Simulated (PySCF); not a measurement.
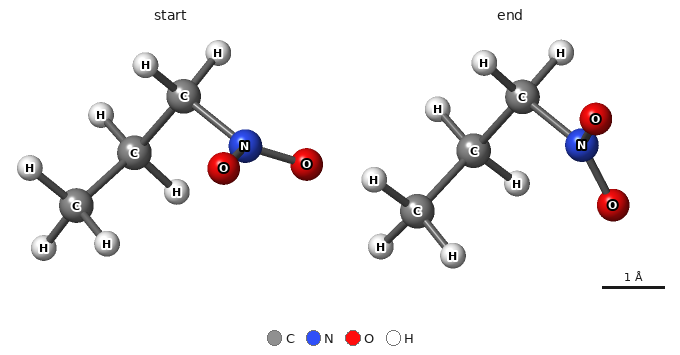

The structure of C3H7NO2 before (left) and after (right) a relaxation, at one scale.

The picture is a ball-and-stick view, seen from a free direction.

The start comes from GFN2-xTB. Its atoms were then displaced at random by about 0.01 Å.

Theory: PySCF 2.14.0, density-fitted response routines, PBE0-D3(BJ)/def2-SVP geometry optimisation, gas phase. 

> Describe what moved and what it gained.

An O atom moves most after the best rigid fit: 0.96 Å. By element the largest moves are O 0.96 Å, H 0.33 Å, C 0.12 Å, N 0.10 Å. Near-neighbour distances that change, for instance: C–C 1.491 → 1.520 Å, C–H 1.076 → 1.098 Å, N–O 1.188 → 1.209 Å, C–C 1.524 → 1.512 Å. Bond angles that change, for instance: C–C–N 109.7° → 112.6°, H–C–H 110.9° → 108.4°, C–C–H 113.4° → 111.0°. Among other motions, groups turn about C–N by about 50°. Over 16 geometry steps the energy falls by 11.8 kJ/mol.

Run time: the PBE0-D3(BJ)/def2-SVP geometry optimisation behind this (13 atoms in its input) took 70 s of wall time on one thread of Arm Neoverse V2, with a peak memory of 0.52 GiB. The host was shared, so the time is rough.
